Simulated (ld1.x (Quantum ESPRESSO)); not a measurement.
# Pseudopotential generation for holmium: TM, PBE

Do these settings give a usable potential? It is generated, then checked for transferability, scattering, ghosts and hardness.

Program: ld1.x (Quantum ESPRESSO) 7.5. Reference atom: PBE, scalar-relativistic, spherical and spin-unpolarised. All values are calculated.

## Step 1: Settings

Typed settings, in words:

```json
{
 "element": "holmium (Ho, Z = 67)",
 "type": "norm-conserving Troullier–Martins (Kleinman–Bylander form)",
 "frozen core": "[Kr] 4d10",
 "valence charge": "21",
 "reference configuration": "4f10 5s2 5p6 5d0 6s0 6p0 (charge +3)",
 "partial waves": "5s (bound): rc 1.25 bohr; 5p (bound): rc 2.45 bohr; 5d (bound, empty): rc 2.50 bohr; 4f (bound): rc 1.35 bohr",
 "local potential": "all-electron potential smoothed inside 1.00 bohr (lloc = -1)",
 "core correction": "not asked for"
}
```

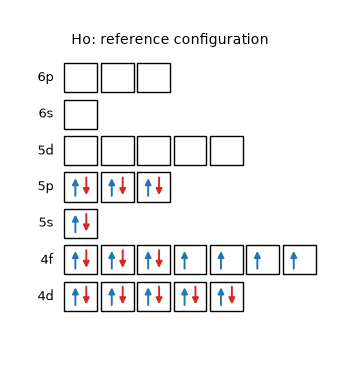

The outer shells as boxes. The arrows follow Hund's rule for the drawing; the calculation itself is spin-unpolarised.

The nodes and maxima of the atom's own shells, from an earlier all-electron run, set the scale for the radii.

All-electron outer shells of the reference configuration (PBE, scalar-relativistic, ld1.x):

| shell | level (eV) | outermost node (bohr) | outermost maximum (bohr) |
| --- | --- | --- | --- |
| 4p | -336.14 | 0.27 | 0.51 |
| 4d | -192.10 | 0.25 | 0.52 |
| 5s | -80.13 | 0.61 | 1.13 |
| 5p | -54.50 | 0.66 | 1.28 |
| 4f | -35.09 | – | 0.52 |
| 5d | -24.93 | 0.74 | 1.73 |
| 6s | -23.39 | 1.48 | 2.77 |
| 6p | -17.59 | 1.73 | 3.26 |

## Step 2: Generation

Ho.in reads:

```
 &input
   title='Ho', zed=67., rel=1, dft='PBE', iswitch=3,
   config='[Xe] 4f10 5d0 6s0 6p0',
   nld=4, rlderiv=2.70, eminld=-8.0, emaxld=5.0, deld=0.04
 /
 &inputp
   pseudotype=2, tm=.true., lloc=-1, rcloc=1.00,
   nlcc=.false.,
   file_pseudopw='Ho.UPF', file_wfcaegen='ae.wfc', file_wfcncgen='nc.wfc', file_beta='beta', file_chi='chi'
 /
4
5S  1  0   2.00   0.00  1.25  1.25  0.0
5P  2  1   6.00   0.00  2.45  2.45  0.0
5D  3  2   0.00   0.00  2.50  2.50  0.0
4F  4  3  10.00   0.00  1.35  1.35  0.0
 &test
   configts(1)='4f10 5s2 5p6 5d0 6s0 6p0'
 /
```

On the command line:

```console
$ ld1.x < Ho.in > Ho.out
```

The output, Ho.out (without the banner and most projector matrices):

```text
     Program LD1 v.7.5
     --------------------------- All-electron run ----------------------------

     Ho
     scalar relativistic calculation

     atomic number is 67.00
     dft =PBE   lsd =0 sic =0 latt =0  beta=0.20 tr2=1.0E-14
     Exchange-correlation= PBE
                           (   1   4   3   4   0   0   0)
     mesh =1265 r(mesh) =  99.01857 a.u. xmin = -7.00 dx = 0.01250
     1 Ry =  13.60569312 eV, c = 137.03599908

     n l     nl                  e(Ry)          e(Ha)          e(eV)
     1 0     1S 1( 2.00)     -4081.6349     -2040.8174    -55533.4717
     2 0     2S 1( 2.00)      -684.7345      -342.3672     -9316.2874
     2 1     2P 1( 6.00)      -606.8312      -303.4156     -8256.3597
     3 0     3S 1( 2.00)      -154.8568       -77.4284     -2106.9346
     3 1     3P 1( 6.00)      -131.0559       -65.5279     -1783.1061
     4 0     4S 1( 2.00)       -32.5456       -16.2728      -442.8058
     4 1     4P 1( 6.00)       -24.7061       -12.3531      -336.1437
     3 2     3D 1(10.00)      -100.8767       -50.4384     -1372.4981
     5 0     5S 1( 2.00)        -5.8898        -2.9449       -80.1354
     5 1     5P 1( 6.00)        -4.0060        -2.0030       -54.5038
     4 2     4D 1(10.00)       -14.1192        -7.0596      -192.1017
     4 3     4F 1(10.00)        -2.5790        -1.2895       -35.0896
     5 2     5D 1( 0.00)        -1.8320        -0.9160       -24.9260
     6 0     6S 1( 0.00)        -1.7192        -0.8596       -23.3910
     6 1     6P 1( 0.00)        -1.2930        -0.6465       -17.5928

     final scf error:  7.9E-15 reached in  27 iterations

     Etot =  -25229.464161 Ry,  -12614.732080 Ha, -343264.347028 eV

     Ekin =   27289.152337 Ry,   13644.576169 Ha,  371287.832285 eV
     Encl =  -61680.528960 Ry,  -30840.264480 Ha, -839206.348688 eV
     Eh   =    9700.376690 Ry,    4850.188345 Ha,  131980.348417 eV
     Exc  =    -538.464228 Ry,    -269.232114 Ha,   -7326.179042 eV

     normalization and overlap integrals

     s(1S/1S) =  1.000000  <r> =   0.0207  <r2> =    0.0006  r(max) =   0.0132
     s(2S/2S) =  1.000000  <r> =   0.0881  <r2> =    0.0092  r(max) =   0.0749
     s(2P/2P) =  1.000000  <r> =   0.0781  <r2> =    0.0074  r(max) =   0.0605
     s(3S/3S) =  1.000000  <r> =   0.2298  <r2> =    0.0604  r(max) =   0.2113
     s(3P/3P) =  1.000000  <r> =   0.2289  <r2> =    0.0607  r(max) =   0.2086
     s(4S/4S) =  1.000000  <r> =   0.5183  <r2> =    0.3033  r(max) =   0.4821
     s(4P/4P) =  1.000000  <r> =   0.5494  <r2> =    0.3433  r(max) =   0.5068
     s(3D/3D) =  1.000000  <r> =   0.2079  <r2> =    0.0507  r(max) =   0.1687
     s(5S/5S) =  1.000000  <r> =   1.2510  <r2> =    1.7577  r(max) =   1.1278
     s(5P/5P) =  1.000000  <r> =   1.4551  <r2> =    2.3945  r(max) =   1.2780
     s(4D/4D) =  1.000000  <r> =   0.5946  <r2> =    0.4103  r(max) =   0.5196
     s(4F/4F) =  1.000000  <r> =   0.7854  <r2> =    0.8018  r(max) =   0.5196
     s(5D/5D) =  1.000000  <r> =   2.0997  <r2> =    5.0781  r(max) =   1.7251
     s(6S/6S) =  1.000000  <r> =   2.9900  <r2> =    9.9443  r(max) =   2.7740
     s(6P/6P) =  1.000000  <r> =   3.5456  <r2> =   14.0224  r(max) =   3.2635

     ------------------------ End of All-electron run ------------------------

     --------------------- Generating NC pseudopotential ---------------------

      Generating local potential from pseudized AE potential:
      Matching radius rcloc =   1.0000

      Local pseudo, rcloc= 0.995 Estimated cut-off energy=    24.40 Ry

      Wfc   5S  rcut= 1.246  Using Troullier-Martins method

      Wfc   5P  rcut= 2.448  Using Troullier-Martins method

      Wfc   5D  rcut= 2.510  Using Troullier-Martins method

      Wfc   4F  rcut= 1.344  Using Troullier-Martins method

     ------------------- End of pseudopotential generation -------------------

     [... the all-electron block is printed once more ...]


     Computing logarithmic derivative in   2.68875

       Warning: n=2, l=0 expected 1 nodes, found 2
       Setting wfc to zero for this iteration
       (This warning will only be printed once per wavefunction)

       Warning: n=3, l=1 expected 1 nodes, found 2
       Setting wfc to zero for this iteration
       (This warning will only be printed once per wavefunction)

     Computing logarithmic derivative in   2.68875
     Computing the partial wave expansion
     R is outside the sphere for l=    0 j= 0.00
     R is outside the sphere for l=    1 j= 0.00
     R is outside the sphere for l=    2 j= 0.00
     R is outside the sphere for l=    3 j= 0.00

     ---------------------- Testing the pseudopotential ----------------------

     Ho
     scalar relativistic calculation

     atomic number is 67.00   valence charge is 21.00
     dft =PBE   lsd =0 sic =0 latt =0  beta=0.20 tr2=1.0E-14
     mesh =1265 r(mesh) =  99.01857 xmin = -7.00 dx = 0.01250

     n l     nl             e AE (Ry)        e PS (Ry)    De AE-PS (Ry)
     4 3     4F   1(10.00)       -2.57904       -2.57904        0.00000
     1 0     5S   1( 2.00)       -5.88984       -5.88990        0.00006
     2 1     5P   1( 6.00)       -4.00596       -4.00596       -0.00000
     3 2     5D   1( 0.00)       -1.83203       -1.83203        0.00000
     2 0     6S   1( 0.00)       -1.71921       -1.71921        0.00000
     3 1     6P   1( 0.00)       -1.29305       -1.29305        0.00000

     eps = 2.1E-15  iter = 18

     Etot =  -25229.464161 Ry,  -12614.732080 Ha, -343264.347028 eV
     Etotps =  -325.093165 Ry,    -162.546583 Ha,   -4423.117842 eV

     Ekin =     340.700869 Ry,     170.350435 Ha,    4635.471471 eV
     Encl =    -836.758700 Ry,    -418.379350 Ha,  -11384.682083 eV
     Ehrt =     272.730579 Ry,     136.365290 Ha,    3710.688567 eV
     Ecxc =     -30.560905 Ry,     -15.280452 Ha,    -415.802294 eV
     Epseu=     -71.205009 Ry,     -35.602505 Ha,    -968.793502 eV

     ---------------------- End of pseudopotential test ----------------------
```

Run time: 3.5 s. Hardware: 1 thread, shared host. This counts the later configuration tests of the new file too.

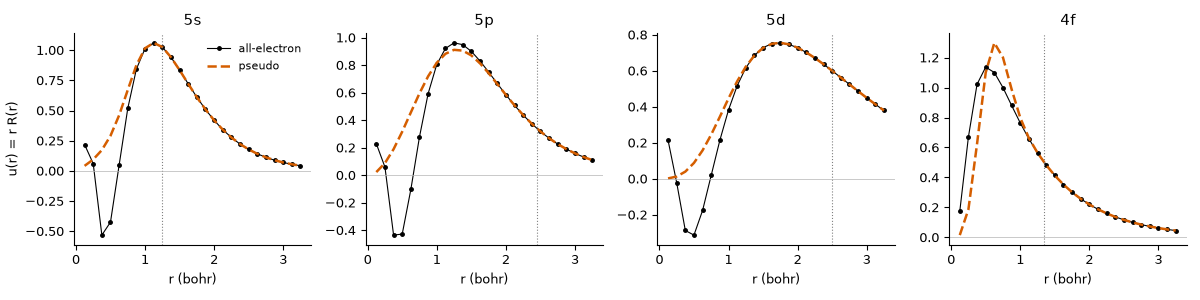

Bound waves of the atom and their pseudo partners (5s, 5p, 5d, 4f), with the matching radii dotted. The curves join 26 sampled radii, too few to resolve the innermost nodes.

(Part 1 of 2 ends here.)
